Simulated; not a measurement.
# CH6BFSSi: the cost of one run

The runs use an electronic-structure code, Gaussian basis; the settings change from run to run.

## Step 1: The relaxed structure

The geometry comes from an earlier relaxation with PBE0-D4/def2-TZVP; it is a stationary point, not always the lowest conformer.

SMILES `C[SiH2]B(F)S`, 11 atoms, charge 0, spin multiplicity 1.

Atoms are counted from 1 here; the program's logs count them from 0.

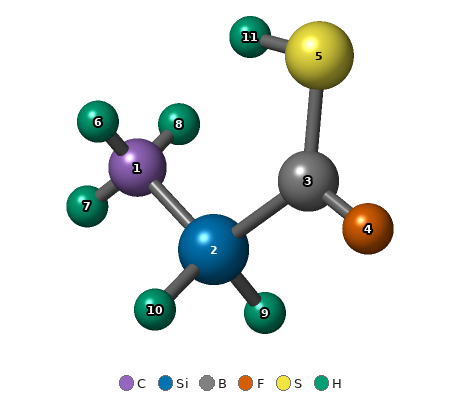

The structure; carbon purple, silicon blue, boron grey, fluorine orange, sulfur yellow, hydrogen teal; atoms are numbered from 1 in the order of the file.

As a file:

```xyz
11
CH6BFSSi
C    -0.9153    1.1903    0.1148
Si    0.6806    0.3419    0.6181
B     0.9107   -1.4676   -0.2742
F     1.9907   -2.2032   -0.0263
S    -0.2729   -2.1968   -1.4236
H    -0.9457    1.3636   -0.9639
H    -1.0096    2.1594    0.6094
H    -1.7850    0.5896    0.3925
H     0.7110    0.1479    2.0965
H     1.8484    1.1979    0.2603
H    -1.1473   -1.1798   -1.3829
```

## Step 2: SPW92/cc-pVTZ

This run has charge -1, multiplicity 2, restricted open-shell orbitals, a grid of angular degree 11.

File in.yaml:

```yaml
crystal:
  periodic: [false, false, false]
  atoms:
    - {symbol: C, position_ang: [-0.915289, 1.190326, 0.114754]}
    - {symbol: Si, position_ang: [0.680634, 0.341881, 0.618095]}
    - {symbol: B, position_ang: [0.910690, -1.467644, -0.274224]}
    - {symbol: F, position_ang: [1.990729, -2.203194, -0.026320]}
    - {symbol: S, position_ang: [-0.272947, -2.196791, -1.423622]}
    - {symbol: H, position_ang: [-0.945682, 1.363619, -0.963938]}
    - {symbol: H, position_ang: [-1.009626, 2.159396, 0.609356]}
    - {symbol: H, position_ang: [-1.785029, 0.589553, 0.392524]}
    - {symbol: H, position_ang: [0.710988, 0.147876, 2.096547]}
    - {symbol: H, position_ang: [1.848391, 1.197893, 0.260319]}
    - {symbol: H, position_ang: [-1.147260, -1.179816, -1.382893]}
basis:
  gaussian: {orbitals: cc-pVTZ, final_grid: {core_spheres: 5, valence_spheres: 4, degree: 11}}
total_charge: -1
magnetization: {spin_polarized: false, initial_magnetization: 1}
hamiltonian: {xc: {name: SPW92}}
output: {forces: true}
```

On the command line:

```console
> dft run in.yaml --threads 4 --pin off --events-out ev --progress --plain --max-ram 10444MiB
```

Q: Estimate wall time and peak memory on 4 threads of Arm Neoverse V1, shared host.

About 6.5 s, with a peak of 0.71 GiB.
